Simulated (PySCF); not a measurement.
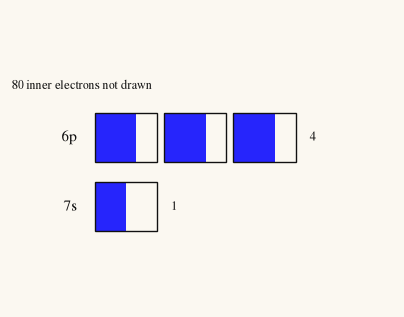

*The outer shells of the nominal configuration: a box for each of the 2l + 1 orbitals, shaded by the share of the shell that is filled, with the electron count at the right.*

**Rn⁺: atomic calculation**

System: Rn⁺, configuration 1s2 2s2 2p6 3s2 3p6 3d10 4s2 4p6 4d10 4f14 5s2 5p6 5d10 6s2 6p4 7s1, multiplicity 4.
Method: unrestricted PBE, def2-QZVPPD with ECP60, scalar-relativistic core potential (PySCF).

The input:
```python
from pyscf import gto, scf, dft, mp, cc
mol = gto.M(atom="Rn 0 0 0", charge=1, spin=3, symmetry="D2h",
            basis="def2-QZVPPD",
            ecp="def2-QZVPPD")
mf = dft.UKS(mol, xc="PBE")
mf.irrep_nelec = {'Ag': (5, 4), 'B1g': (1, 1), 'B2g': (1, 1), 'B3g': (1, 1), 'B1u': (2, 1), 'B2u': (2, 2), 'B3u': (2, 1)}
mf.kernel()
```

The script is an equivalent of what the driver set up; the driver started from orbitals of its own, so the log can be shorter than this script's would be, and it computed the properties (radii, ⟨L²⟩, response) afterwards. It held the occupations shell by shell, which the script's counts by irreducible representation don't always enforce.

Hardware: 1 CPU thread, shared host.

Log (extracts):
```
damping factor = 0
level_shift factor = 0
DIIS = <class 'pyscf.scf.diis.CDIIS'>
diis_start_cycle = 1
diis_space = 10
diis_damp = 0
SCF conv_tol = 1e-09
SCF conv_tol_grad = None
number electrons alpha = 14  beta = 11
XC functionals = PBE
    J. P. Perdew, K. Burke, and M. Ernzerhof.,  Phys. Rev. Lett. 77, 3865 (1996)
    J. P. Perdew, K. Burke, and M. Ernzerhof.,  Phys. Rev. Lett. 78, 1396 (1997)
    J. P. Perdew, K. Burke, and M. Ernzerhof.,  Phys. Rev. Lett. 77, 3865 (1996)
    J. P. Perdew, K. Burke, and M. Ernzerhof.,  Phys. Rev. Lett. 78, 1396 (1997)
cycle= 1 E= -287.9154165965  delta_E= -0.0123  |g|= 0.0329  |ddm|= 0.925
cycle= 2 E= -287.91592658807  delta_E= -0.00051  |g|= 0.0172  |ddm|= 0.14
cycle= 3 E= -287.916028337796  delta_E= -0.000102  |g|= 0.00393  |ddm|= 0.0554
cycle= 4 E= -287.916033834223  delta_E= -5.5e-06  |g|= 0.00048  |ddm|= 0.00858
cycle= 5 E= -287.916034569794  delta_E= -7.36e-07  |g|= 6.78e-05  |ddm|= 0.0051
cycle= 6 E= -287.916034579089  delta_E= -9.3e-09  |g|= 1.62e-05  |ddm|= 0.000709
cycle= 7 E= -287.916034579258  delta_E= -1.69e-10  |g|= 4.98e-07  |ddm|= 7.39e-05
converged SCF energy = -287.916034579258  <S^2> = 3.7524581  2S+1 = 4.0012288
```

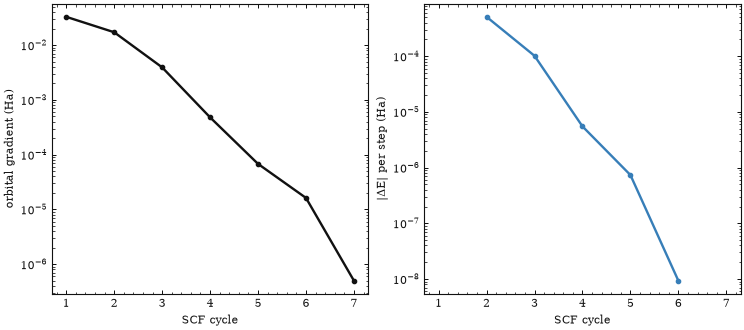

*Convergence: orbital gradient and change of the energy from step to step (the smallest changes aren't drawn) against the SCF cycle.*

The residual falls at every step. It goes from 0.033 to 5.0×10⁻⁷ in 7 steps.

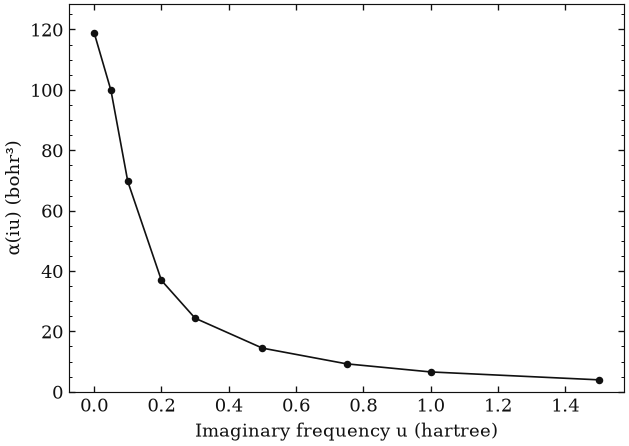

*Dipole polarisability at imaginary frequency of Rn⁺ ([Xe] 4f¹⁴ 5d¹⁰ 6s² 6p⁴ 7s). Coupled response at the PBE level; PySCF, def2-QZVPPD with a 60-electron core potential, unrestricted single determinants, no spin-orbit coupling.*

The static dipole polarisability is 119 bohr³; α(iu) falls to half of it near u = 0.12 hartree. The Casimir–Polder integral gives C₆ = 1420 hartree bohr⁶ for two such species.

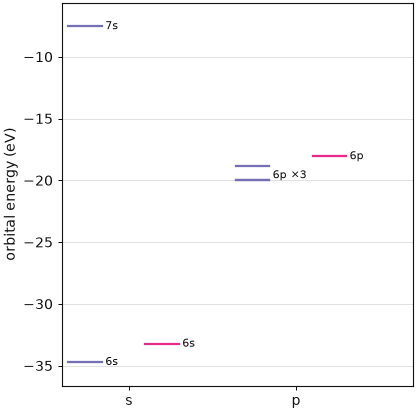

*Orbital energies of the mean field, from the top down to −34.7 eV, by angular momentum, α spin at the left of each column and β at the right; ×n counts the orbitals under one label. Empty levels that the record names by l alone aren't drawn.*

The highest filled orbital is 7s α at −7.55 eV, the lowest empty one p β at −17.8 eV.

Results in brief:

- outcome: converged
- total energy (valence electrons, under a core potential): −287.916035 hartree
- ⟨S²⟩: 3.752
- ⟨L²⟩: 2.22
- static polarisability: 119 bohr³
- C₆ of the like pair: 1420 hartree bohr⁶
- SCF iterations: 7
- CPU time: 14 s (integrals apart)

Notes:

This is not the ground configuration of the species. Limits: close to jj coupling, the high-spin determinant is a model state.
